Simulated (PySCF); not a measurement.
**C$_{6}$H$_{12}$FN: NMR shielding calculation**

- system: C$_{6}$H$_{12}$FN
- method: GIAO PBE0/ANO-RCC-VDZP NMR shielding, non-relativistic, gas phase (PySCF 2.14.0)

The geometry comes from this level: GFN2-xTB. It belongs to a series of runs on one base structure; here: PBE0/ANO-RCC-VDZP; grid level 1. Figures and captions count atoms from 1; the log counts them from 0 in places.

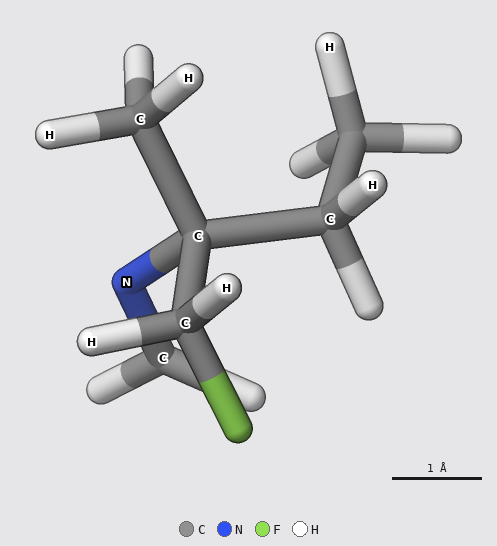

Fig. 1: The structure (stick view, seen at a tilt). Bond lengths as drawn: C–C 1.52 to 1.54 Å, C–F 1.37 Å, C–H 1.08 to 1.09 Å and C–N 1.25 to 1.45 Å.

## The input
```
{"job": {"kind": "nmr", "xc": "PBE0", "basis": "ANO-RCC-VDZP", "pop": false, "grid": 1}, "charge": 0, "multiplicity": 1}
C     -0.404252     2.173857     0.322470
N     -0.892814     1.052051     0.577808
C     -0.479946    -0.166393    -0.087463
C     -0.922517    -1.321014     0.817956
C      1.019945    -0.264938    -0.431909
C      1.936224    -0.160825     0.781728
C     -1.296059    -0.250116    -1.391067
F     -0.920801     0.730658    -2.274630
H     -0.817166     3.025010     0.847341
H      0.397374     2.388320    -0.387616
H     -1.999224    -1.284266     0.958236
H     -0.648590    -2.279226     0.384306
H     -0.453618    -1.222447     1.791675
H      1.270163     0.522615    -1.145181
H      1.187532    -1.220760    -0.933178
H      1.708028     0.729574     1.363813
H      2.972994    -0.102856     0.457972
H      1.830583    -1.029479     1.426104
H     -2.360788    -0.100616    -1.188525
H     -1.132215    -1.208470    -1.892874
```

The first line tells a small driver script what to run in PySCF; the rest is the geometry in Å.

Command:
```bash
OMP_NUM_THREADS=1 python <driver script> task.json out
```

## What the program printed
```
final grid: 71168 points
cycle   1  E = -390.0245971114  dE =  8.133e-01  |g| = 5.687e-01  |ddm| = 5.948e+00
cycle   2  E = -389.9776960955  dE =  4.690e-02  |g| = 7.702e-01  |ddm| = 1.228e+00
cycle   3  E = -390.0946915022  dE = -1.170e-01  |g| = 1.040e-01  |ddm| = 7.092e-01
cycle   4  E = -390.0965524313  dE = -1.861e-03  |g| = 4.591e-02  |ddm| = 1.185e-01
cycle   5  E = -390.0969701974  dE = -4.178e-04  |g| = 1.600e-02  |ddm| = 5.330e-02
cycle   6  E = -390.0970219914  dE = -5.179e-05  |g| = 4.097e-03  |ddm| = 1.762e-02
cycle   7  E = -390.0970254597  dE = -3.468e-06  |g| = 7.388e-04  |ddm| = 4.218e-03
cycle   8  E = -390.0970255863  dE = -1.266e-07  |g| = 1.763e-04  |ddm| = 9.250e-04
cycle   9  E = -390.0970255932  dE = -6.882e-09  |g| = 4.890e-05  |ddm| = 1.996e-04
cycle  10  E = -390.0970255937  dE = -5.089e-10  |g| = 1.529e-05  |ddm| = 5.895e-05
converged SCF energy = -390.0970255937

GIAO shielding tensors (ppm)
atom      isotropic    diamagn.    paramagn.     s11        s22        s33       span
  0 C       36.655     251.127    -214.472    -63.481     31.536    141.910    205.391
  1 N     -126.257     320.522    -446.779   -475.277   -155.766    252.273    727.550
  2 C      125.182     245.880    -120.699    117.303    123.427    134.816     17.513
  3 C      166.324     242.001     -75.677    140.033    168.568    190.371     50.338
  4 C      164.886     242.935     -78.049    146.762    170.211    177.686     30.925
  5 C      183.278     240.321     -57.043    175.092    182.870    191.872     16.780
  6 C       99.671     237.537    -137.867     64.002     88.843    146.166     82.164
  7 F      441.327     470.890     -29.563    415.272    432.183    476.526     61.254
  8 H       23.818      30.634      -6.815     22.684     23.351     25.421      2.737
  9 H       23.761      33.734      -9.973     20.013     23.431     27.840      7.827
 10 H       30.573      30.382       0.191     26.580     28.601     36.539      9.959
 11 H       31.257      31.453      -0.196     27.451     28.957     37.365      9.914
 12 H       30.113      31.545      -1.432     25.533     29.935     34.870      9.337
 13 H       29.235      33.234      -3.999     24.292     29.581     33.832      9.540
 14 H       30.580      32.708      -2.128     26.087     29.952     35.702      9.615
 15 H       31.026      31.440      -0.413     25.751     31.096     36.232     10.481
 16 H       30.921      29.063       1.858     26.068     28.107     38.587     12.519
 17 H       30.917      30.824       0.093     25.772     30.219     36.760     10.987
 18 H       27.604      29.662      -2.059     23.021     28.970     30.820      7.799
 19 H       27.615      30.448      -2.833     23.431     29.077     30.336      6.905
```

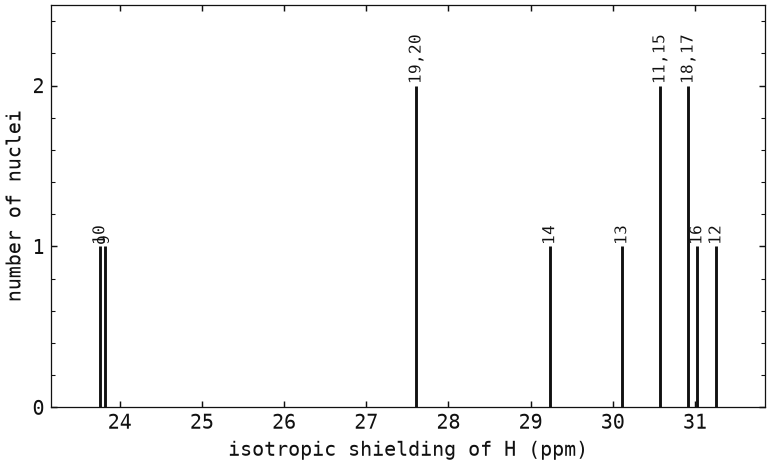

Fig. 2: Isotropic shieldings of the hydrogen nuclei in this fixed geometry, labelled by atom number; shielding grows to the right, so chemical shift grows to the left. The least shielded is H10 (23.8 ppm), the most shielded H12 (31.3 ppm).

## Key numbers

- outcome: converged
- total energy: −390.097026 hartree
- HOMO: −6.93 eV
- LUMO: −0.12 eV
- dipole moment: 1.24 D
- isotropic shielding, C: 36.7 to 183.3 ppm
- isotropic shielding, N: −126.3 ppm
- isotropic shielding, F: 441.3 ppm
- isotropic shielding, H: 23.8 to 31.3 ppm
- hardware: 1 CPU thread, shared host
- wall time: 41 s
- peak memory: 1.1 GiB

Settings chosen away from the usual ones: PBE0/ANO-RCC-VDZP; grid level 1.

Hardware: one thread of Arm Neoverse V1. The machine was shared with other jobs.
